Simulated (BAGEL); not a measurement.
# CH5AsO (SMILES CO[AsH2]) at 3 levels

We compute a comparison of 3 runs (HF/STO-3G, HF/6-31G*, HF/def2-SVP) of CH5AsO. 

Program for the calculation: BAGEL 1.2.2.

26 further runs of the same task are left out: 6 that didn't finish, 20 set aside as unsound or not needed.

### Step 1. Starting point

CH5AsO: 8 atoms, total charge 0, spin state singlet. SMILES: `CO[AsH2]`. One bond was lengthened or shortened from a relaxed shape.

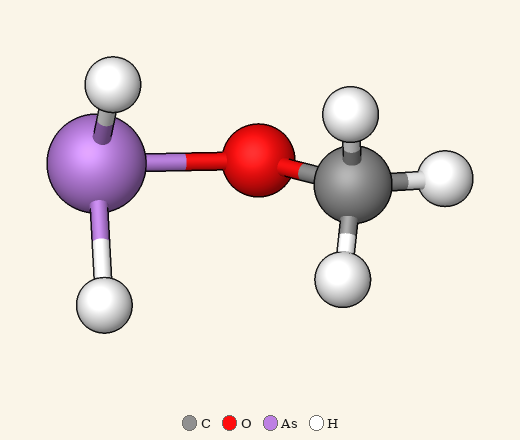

Viewed from a chosen angle; carbon grey, oxygen red, arsenic purple, hydrogen white.

### Step 2. A single-point energy at HF/STO-3G (density fitting with qzvpp-jkfit) (run 1)

hf.json reads:

```json
{ "bagel": [

{
  "title": "molecule",
  "basis": "sto-3g",
  "df_basis": "qzvpp-jkfit",
  "angstrom": true,
  "geometry": [
    { "atom": "C", "xyz": [      -0.446136,       0.909240,       0.010738 ] },
    { "atom": "O", "xyz": [      -0.812736,      -0.115260,       0.902338 ] },
    { "atom": "As", "xyz": [       0.228364,      -1.561160,       0.993138 ] },
    { "atom": "H", "xyz": [      -0.420536,       0.551340,      -1.026462 ] },
    { "atom": "H", "xyz": [       0.539964,       1.324040,       0.256538 ] },
    { "atom": "H", "xyz": [      -1.192436,       1.703140,       0.091438 ] },
    { "atom": "H", "xyz": [       1.580964,      -0.831460,       1.050538 ] },
    { "atom": "H", "xyz": [       0.430300,      -1.809900,      -0.746200 ] }
  ]
},

{ "title": "hf" },

{ "title": "print", "file": "orbitals.molden", "orbitals": true }

]}
```

Started as:

```bash
$ BAGEL_NUM_THREADS=1 BAGEL hf.json > hf.out
```

Log:

```text
* using 1 threads per process

  ===============================================================
  ===============================================================

  *** Geometry ***

  { "atom" : "C", "xyz" : [     -0.843075,      1.718215,      0.020292 ] },
  { "atom" : "O", "xyz" : [     -1.535848,     -0.217810,      1.705172 ] },
  { "atom" : "As", "xyz" : [      0.431545,     -2.950165,      1.876759 ] },
[... 4 lines of this table left out ...]
  { "atom" : "H", "xyz" : [      0.813149,     -3.420215,     -1.410114 ] },

  Number of auxiliary basis functions:      508

  Since a DF basis is specified, we compute 2- and 3-index integrals:
    o Being stored without compression. Storage requirement is 0.004 GB

  Number of basis functions:       33
  Number of electrons      :       52

    * METHOD: MOLECULE                             0.33

  *** RHF ***

  === Nuclear Repulsion ===
   194.6588390960

      * DIIS with orbital gradients will be used.

  === RHF iteration (sto-3g) ===
      0      -2323.34977258          0.01115736           0.04
      1      -2323.38925487          0.00362752           0.04
      2      -2323.39368586          0.00075001           0.04
[... 7 lines of this table left out ...]
     10      -2323.39404160          0.00000001           0.04
    * SCF iteration converged.

    * Permanent dipole moment:
           (   -0.465376,    -0.145027,     0.331365) a.u.

    * METHOD: HF                                   0.63

    * METHOD: PRINT                                0.01

  ===============================================================
```

Wall time 1.1 s (1 thread of Arm Neoverse N1, shared host).

### Step 3. The energy at HF/6-31G(d) (density fitting with qzvpp-jkfit, spherical functions) (run 2)

input.json reads:

```json
{ "bagel" : [

{
  "title" : "molecule",
  "basis" : "6-31gs.json",
  "df_basis" : "qzvpp-jkfit",
  "angstrom" : "true",
  "geometry" : [
    { "atom" : "C", "xyz" : [      -0.446136,       0.909240,       0.010738 ] },
    { "atom" : "O", "xyz" : [      -0.812736,      -0.115260,       0.902338 ] },
    { "atom" : "As", "xyz" : [       0.228364,      -1.561160,       0.993138 ] },
    { "atom" : "H", "xyz" : [      -0.420536,       0.551340,      -1.026462 ] },
    { "atom" : "H", "xyz" : [       0.539964,       1.324040,       0.256538 ] },
    { "atom" : "H", "xyz" : [      -1.192436,       1.703140,       0.091438 ] },
    { "atom" : "H", "xyz" : [       1.580964,      -0.831460,       1.050538 ] },
    { "atom" : "H", "xyz" : [       0.430300,      -1.809900,      -0.746200 ] }
  ]
},

{ "title" : "hf" },

{ "title" : "print", "file" : "orbitals.molden", "orbitals" : "true" }

]}
```

The basis set 6-31G* is read from a file made from the Basis Set Exchange's data (not shown).

Started as:

```bash
$ BAGEL_NUM_THREADS=1 BAGEL input.json > input.out
```

Log:

```text
* using 1 threads per process

  ===============================================================
  ===============================================================

  *** Geometry ***

  { "atom" : "C", "xyz" : [     -0.843075,      1.718215,      0.020292 ] },
  { "atom" : "O", "xyz" : [     -1.535848,     -0.217810,      1.705172 ] },
  { "atom" : "As", "xyz" : [      0.431545,     -2.950165,      1.876759 ] },
[... 4 lines of this table left out ...]
  { "atom" : "H", "xyz" : [      0.813149,     -3.420215,     -1.410114 ] },

  Number of auxiliary basis functions:      508

  Since a DF basis is specified, we compute 2- and 3-index integrals:
    o Being stored without compression. Storage requirement is 0.020 GB

  Number of basis functions:       70
  Number of electrons      :       52

    * METHOD: MOLECULE                             0.45

  *** RHF ***

  === Nuclear Repulsion ===
   194.6588390960

      * DIIS with orbital gradients will be used.

  === RHF iteration (6-31gs.json) ===
      0      -2349.35367052          0.01865154           0.10
      1      -2349.42987879          0.01374908           0.09
      2      -2349.49465001          0.00158344           0.09
[... 10 lines of this table left out ...]
     13      -2349.49625592          0.00000001           0.09
    * SCF iteration converged.

    * Permanent dipole moment:
           (   -0.509848,    -0.179679,     0.256248) a.u.

    * METHOD: HF                                   1.64

    * METHOD: PRINT                                0.02

  ===============================================================
```

It took 2.2 s on 1 thread of Arm Neoverse N1, shared host; peak memory 0.11 GiB.

### Step 4. The energy at HF/def2-SVP (density fitting with qzvpp-jkfit) (run 3)

calc.json reads:

```json
{ "bagel" : [

{
  "title" : "molecule",
  "basis" : "svp",
  "df_basis" : "qzvpp-jkfit",
  "angstrom" : "true",
  "geometry" : [
    { "atom" : "C", "xyz" : [   -0.446136,    0.909240,    0.010738 ] },
    { "atom" : "O", "xyz" : [   -0.812736,   -0.115260,    0.902338 ] },
    { "atom" : "As", "xyz" : [    0.228364,   -1.561160,    0.993138 ] },
    { "atom" : "H", "xyz" : [   -0.420536,    0.551340,   -1.026462 ] },
    { "atom" : "H", "xyz" : [    0.539964,    1.324040,    0.256538 ] },
    { "atom" : "H", "xyz" : [   -1.192436,    1.703140,    0.091438 ] },
    { "atom" : "H", "xyz" : [    1.580964,   -0.831460,    1.050538 ] },
    { "atom" : "H", "xyz" : [    0.430300,   -1.809900,   -0.746200 ] }
  ]
},
{ "title" : "hf" },
{ "title" : "print", "file" : "orbitals.molden", "orbitals" : "true" }

]}
```

Started as:

```bash
$ BAGEL_NUM_THREADS=1 BAGEL calc.json > calc.out
```

Log:

```text
* using 1 threads per process

  ===============================================================
  ===============================================================

  *** Geometry ***

  { "atom" : "C", "xyz" : [     -0.843075,      1.718215,      0.020292 ] },
  { "atom" : "O", "xyz" : [     -1.535848,     -0.217810,      1.705172 ] },
  { "atom" : "As", "xyz" : [      0.431545,     -2.950165,      1.876759 ] },
[... 4 lines of this table left out ...]
  { "atom" : "H", "xyz" : [      0.813149,     -3.420215,     -1.410114 ] },

  Number of auxiliary basis functions:      508

  Since a DF basis is specified, we compute 2- and 3-index integrals:
    o Being stored without compression. Storage requirement is 0.029 GB

  Number of basis functions:       85
  Number of electrons      :       52

    * METHOD: MOLECULE                             0.44

  *** RHF ***

  === Nuclear Repulsion ===
   194.6588390960

      * DIIS with orbital gradients will be used.

  === RHF iteration (svp) ===
      0      -2349.30131872          0.01437053           0.12
      1      -2349.37889740          0.01051036           0.12
      2      -2349.43131397          0.00136429           0.12
[... 9 lines of this table left out ...]
     12      -2349.43298265          0.00000001           0.12
    * SCF iteration converged.

    * Permanent dipole moment:
           (   -0.515256,    -0.161056,     0.261696) a.u.

    * METHOD: HF                                   1.92

    * METHOD: PRINT                                0.04

  ===============================================================
```

Wall time 2.5 s (1 thread of Arm Neoverse N1, shared host); peak memory 0.13 GiB.

### Step 5. The series

| run | level | energy (Eh) | dipole moment (D) | HOMO energy (eV) | LUMO energy (eV) | wall time |
| --- | --- | --- | --- | --- | --- | --- |
| 1 | HF/STO-3G (density fitting with qzvpp-jkfit) | -2323.394042 | 1.50 | -7.92 | 8.82 | 1.1 s |
| 2 | HF/6-31G* (density fitting with qzvpp-jkfit, spherical functions) | -2349.496256 | 1.52 | -10.38 | 3.09 | 2.2 s |
| 3 | HF/def2-SVP (density fitting with qzvpp-jkfit) | -2349.432983 | 1.52 | -10.40 | 3.15 | 2.5 s |

### Step 6. What came out

| quantity | value |
| --- | --- |
| run 3: total energy | -2349.43298 Eh |
| run 3: dipole moment | 1.52 D |
| run 3: HOMO energy | -10.40 eV |
| run 3: LUMO energy | 3.15 eV |
| run 3: HOMO–LUMO gap | 13.55 eV |

In words: The dipole moment (its size) runs from 1.50 D (HF/STO-3G) to 1.52 D (HF/def2-SVP). The HOMO–LUMO gap runs from 13.47 eV (HF/6-31G*) to 16.74 eV (HF/STO-3G). In run 1 the basis is minimal, so the values are rough. All runs together took 5.9 s, the longest 2.5 s.
